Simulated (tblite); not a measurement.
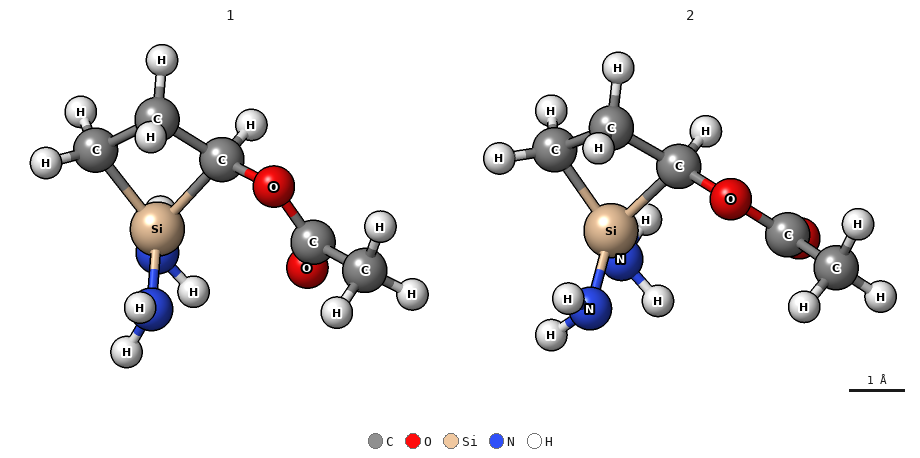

Two geometries of C₅H₁₂N₂O₂Si, drawn at one scale. One is the start of a relaxation, the other its converged end. Style: ball-and-stick. Shown from a free direction.

Method: GFN2-xTB geometry optimisation, gas phase in tblite 0.8.0. 

> Which of the two is the end point?

Structure 1 is the relaxed one. The atom that moves furthest after the best rigid fit is an O atom (0.82 Å). Largest moves by element: O 0.82 Å, H 0.72 Å, N 0.39 Å, C 0.33 Å, Si 0.16 Å. Among the contacts that change: C–Si 1.843 → 1.924 Å, N–Si 1.660 → 1.720 Å, C–Si 1.884 → 1.927 Å, C–C 1.570 → 1.531 Å. Among the angles between lasting bonds that change: Si–N–H 108.4° → 117.9°, Si–N–H 111.2° → 119.4°, Si–N–H 110.3° → 117.2°. Among other motions, torsion angles change about C–C by about 30°, C–O by about 25°. After 125 geometry steps the energy has fallen by 70.6 kJ/mol.

Cost: the GFN2-xTB geometry optimisation behind this (22 atoms in its input) took 1 s (wall time) on one thread of Arm Neoverse V2, with a peak memory of 0.18 GiB. The host was shared with other jobs.
